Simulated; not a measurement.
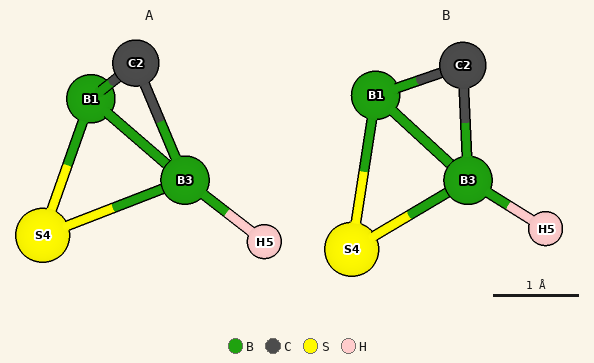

Two geometries of CHB2S (charge +1), drawn at one scale. One is the start of a relaxation, the other its converged end. Style: ball-and-stick. Shown from a free direction.

Level of theory: RKS PBE-D4/def2-SVP. Settings: force threshold 0.03 eV/Å; at most 250 steps.

### Which one is relaxed?

Structure A is the relaxed one. The energy falls by 166.9 kJ/mol in 7 geometry steps. The largest force component goes from 4.4 to 0.024 eV/Å. The atom that moves furthest after the best rigid fit is C2 (0.38 Å). Largest moves by element: C 0.38 Å, B 0.35 Å, S 0.26 Å, H 0.26 Å. Some distances before and after: B1–B3 1.631 → 1.833 Å, B3–S4 1.867 → 2.029 Å, B1–S4 1.867 → 1.723 Å, C2–B3 1.372 → 1.516 Å. Bond angles that change, for instance: C2–B3–H5 119.4° → 146.1°, C2–B3–S4 117.4° → 91.9°, B1–B3–H5 169.2° → 152.9°. Among other motions, torsion angles change about B1–C2 by about 40°, B1–S4 by about 35°, C2–B3 by about 25°. The run took 11 s on 2 threads of Arm Neoverse V2, with other jobs on the host.
